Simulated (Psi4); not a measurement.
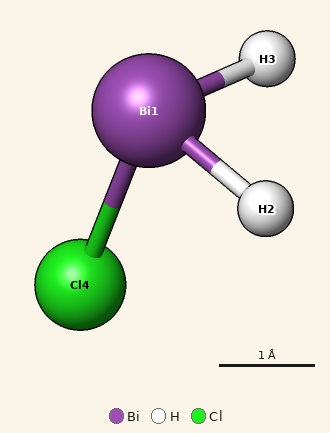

**Figure 1.** The structure (ball-and-stick view, seen at a tilt; atoms are numbered from 1 in the order of the input). Sticks mark near contacts.

**Run report: BiH2Cl, single-point calculation**

BiH2Cl, SMILES [H][Bi]([H])[Cl], computed with SCAN/def2-SVP, RKS, core potentials def2 (Psi4 1.11).

The geometry comes from this level: GFN2-xTB.

Input (biclh2.dat)
```
memory 1.6 GB

molecule {
  0 1
  Bi     0.073780     0.140840     0.857770
  H      1.514100     0.135430    -0.172530
  H     -0.588940     1.398780    -0.196480
  Cl    -0.998940    -1.675050    -0.488760
  units angstrom
  symmetry c1
}

set globals {
  basis def2-SVP
  puream true
  scf_type pk
  dft_radial_points 99
  dft_spherical_points 590
  d_convergence 1e-05
  e_convergence 1e-05
}

energy_value, wavefunction = energy("scan", return_wfn=True)
```

Run as:
```bash
psi4 -n 1 biclh2.dat biclh2.out
```

What the program printed
```
Psi4 1.11 release

   => Loading Basis Set <=

    Name: DEF2-SVP
    Role: ORBITAL
    Keyword: BASIS

    !!!  WARNING: ECP capability is in beta. Please check occupations closely.  !!!

         ---------------------------------------------------------
                                   SCF
                              RKS Reference
                        1 Threads,   1525 MiB Core
         ---------------------------------------------------------

  ==> Geometry <==

    Molecular point group: c1
    Full point group: C1

    Geometry (in Angstrom), charge = 0, multiplicity = 1:

       Center              X                  Y                   Z               Mass
    ------------   -----------------  -----------------  -----------------  -----------------
         BI           0.149322535973     0.253033088631     0.199977600477   208.980399100000
         H            1.589642535973     0.247623088631    -0.830322399523     1.007825032230
         H           -0.513397464027     1.510973088631    -0.854272399523     1.007825032230
         CL          -0.923397464027    -1.562856911369    -1.146552399523    34.968852682000

  Running in c1 symmetry.

  Rotational constants: A =      2.68527  B =      0.08828  C =      0.08818 [cm^-1]
  Rotational constants: A =  80502.38284  B =   2646.56979  C =   2643.64395 [MHz]
  Nuclear repulsion =  102.430698248271369

  Charge       = 0
  Multiplicity = 1
  Electrons    = 42
  Nalpha       = 21
  Nbeta        = 21

  ==> Algorithm <==

  SCF Algorithm Type is PK.
  DIIS enabled.
  MOM disabled.
  Fractional occupation disabled.
  Guess Type is SAD.
  Energy threshold   = 1.00e-05
  Density threshold  = 1.00e-05
  Integral threshold = 1.00e-12

  ==> Primary Basis <==

  Basis Set: DEF2-SVP
    Blend: DEF2-SVP
    Number of shells: 24
    Number of basis functions: 54
    Number of Cartesian functions: 57
    Spherical Harmonics?: true
    Max angular momentum: 2

  Core potential: DEF2-SVP
    Number of shells: 4
    Number of ECP primitives: 18
    Number of ECP core electrons: 60
    Max angular momentum: 3

  ==> DFT Potential <==

   => LibXC <=

    Version 7.1.2

   => Composite Functional: SCAN <=

    Deriv               =              1
    GGA                 =           TRUE
    Meta                =           TRUE

    Exchange Hybrid     =          FALSE
    MP2 Hybrid          =          FALSE

   => Exchange Functionals <=

    1.0000   XC_MGGA_X_SCAN

   => Correlation Functionals <=

    1.0000   XC_MGGA_C_SCAN

   => LibXC Density Thresholds  <==

    XC_MGGA_C_SCAN:  1.00E-15
    XC_MGGA_X_SCAN:  1.00E-15

   => Molecular Quadrature <=

    Radial Scheme          =       TREUTLER
    Pruning Scheme         =           NONE
    Nuclear Scheme         =       TREUTLER

    Blocking Scheme        =         OCTREE
    BS radius alpha        =              1
    Pruning alpha          =              1
    Radial Points          =             99
    Spherical Points       =            590
    Total Points           =         218145
    Total Blocks           =           1631
    Max Points             =            256
    Max Functions          =             54
    Weights Tolerance      =       1.00E-15

  ==> Integral Setup <==

  Using in-core PK algorithm.
   Calculation information:
      Number of atoms:                   4
      Number of AO shells:              24
      Number of primitives:             51
      Number of atomic orbitals:        57
      Number of basis functions:        54

      Integral cutoff                 1.00e-12
      Number of threads:                 1

  Performing in-core PK
  Using 2206710 doubles for integral storage.
  We computed 42957 shell quartets total.
  Whereas there are 45150 unique shell quartets.

  ==> DiskJK: Disk-Based J/K Matrices <==

    J tasked:                  Yes
    K tasked:                   No
    wK tasked:                  No
    Memory [MiB]:              419
    Schwarz Cutoff:          1E-12

  Cached 100.0% of DFT collocation blocks in 0.708 [GiB].

  Minimum eigenvalue in the overlap matrix is 1.7383410389E-02.
  Reciprocal condition number of the overlap matrix is 4.7172175733E-03.
    Using symmetric orthogonalization.

  ==> Pre-Iterations <==

  SCF Guess: Superposition of Atomic Densities via on-the-fly atomic UHF (no occupation information).

   -------------------------
    Irrep   Nso     Nmo
   -------------------------
     A         54      54
   -------------------------
    Total      54      54
   -------------------------

  ==> Iterations <==

                        Total Energy        Delta E     RMS |[F,P]|

   @RKS iter SAD:  -674.21668812557584   -6.74217e+02   0.00000e+00
   @RKS iter   1:  -675.92869399142467   -1.71201e+00   6.96474e-03 DIIS/ADIIS
   @RKS iter   2:  -675.95821020931601   -2.95162e-02   6.09648e-03 DIIS/ADIIS
   @RKS iter   3:  -676.01025561825247   -5.20454e-02   9.54328e-04 DIIS/ADIIS
   @RKS iter   4:  -676.01198864316120   -1.73302e-03   3.22766e-04 DIIS/ADIIS
   @RKS iter   5:  -676.01219234147197   -2.03698e-04   1.30330e-04 DIIS/ADIIS
   @RKS iter   6:  -676.01223175500490   -3.94135e-05   1.72649e-05 DIIS
   @RKS iter   7:  -676.01223239692922   -6.41924e-07   5.63274e-06 DIIS
  Energy and wave function converged.

  ==> Post-Iterations <==

   Electrons on quadrature grid:
      Ntotal   =   42.0000005895 ; deviation = 5.895e-07

    Orbital Energies [Eh]
    ---------------------

    Doubly Occupied:

       1A   -101.165025     2A     -9.334321     3A     -7.083758
       4A     -7.075452     5A     -7.075205     6A     -5.955998
       7A     -3.693622     8A     -3.687688     9A     -3.683667
      10A     -1.048163    11A     -1.044900    12A     -1.040778
      13A     -1.039071    14A     -1.035527    15A     -0.739300
      16A     -0.593168    17A     -0.329969    18A     -0.326575
      19A     -0.294119    20A     -0.258420    21A     -0.248148

    Virtual:

      22A     -0.095086    23A     -0.032939    24A     -0.004294
      25A      0.237892    26A      0.244193    27A      0.260779
      28A      0.281654    29A      0.291703    30A      0.292973
      31A      0.321963    32A      0.431352    33A      0.448558
      34A      0.555914    35A      0.619604    36A      0.650783
      37A      0.790980    38A      0.795673    39A      0.798560
      40A      0.803035    41A      0.850356    42A      0.968306
      43A      0.972580    44A      1.194051    45A      1.390800
      46A      1.460443    47A      1.569006    48A      1.628107
      49A      1.810838    50A      1.844038    51A     21.206235
      52A     21.282261    53A     21.290759    54A     54.426415

    Final Occupation by Irrep:
              A
    DOCC [    21 ]
    NA   [    21 ]
    NB   [    21 ]

  @RKS Final Energy:  -676.01223239692922

   => Energetics <=

    Nuclear Repulsion Energy =            102.4306982482713693
    One-Electron Energy =               -1214.2630797362789963
    Two-Electron Energy =                 482.0802732244596314
    DFT Exchange-Correlation Energy =     -46.2601241333811188
    Empirical Dispersion Energy =           0.0000000000000000
    VV10 Nonlocal Energy =                  0.0000000000000000
    Total Energy =                       -676.0122323969292211

Computation Completed

Properties will be evaluated at   0.000000,   0.000000,   0.000000 [a0]

Properties computed using the SCF density matrix

 Multipole Moments:

 ------------------------------------------------------------------------------------
     Multipole            Electronic (a.u.)      Nuclear  (a.u.)        Total (a.u.)
 ------------------------------------------------------------------------------------

 L = 1.  Multiply by 2.5417464519 to convert [e a0] to [Debye]
 Dipole X            :         21.6561581          -21.1405428            0.5156152
 Dipole Y            :         36.7657572          -35.8862965            0.8794607
 Dipole Z            :         32.2371752          -31.3250466            0.9121286
 Magnitude           :                                                    1.3679506

 ------------------------------------------------------------------------------------

	total time  =          7 seconds =       0.12 minutes

    Psi4 run time: 0:00:07.23
```

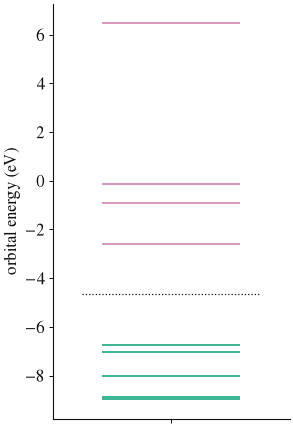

**Figure 2.** Orbital energies near the frontier; the dotted line parts filled from empty levels, and levels within 0.02 eV of each other stand side by side. Highest filled −6.75 eV, lowest empty −2.59 eV, 4.16 eV apart.

Key numbers

```tsv
quantity	value
outcome	converged
total energy	−676.012232 hartree
basis functions	54
HOMO	−6.75 eV
LUMO	−2.59 eV
dipole moment	3.48 D
hardware	1 thread of AMD EPYC (Zen 3), 64 GiB of memory available, shared host
wall time	8.7 s
peak memory	0.95 GiB
```
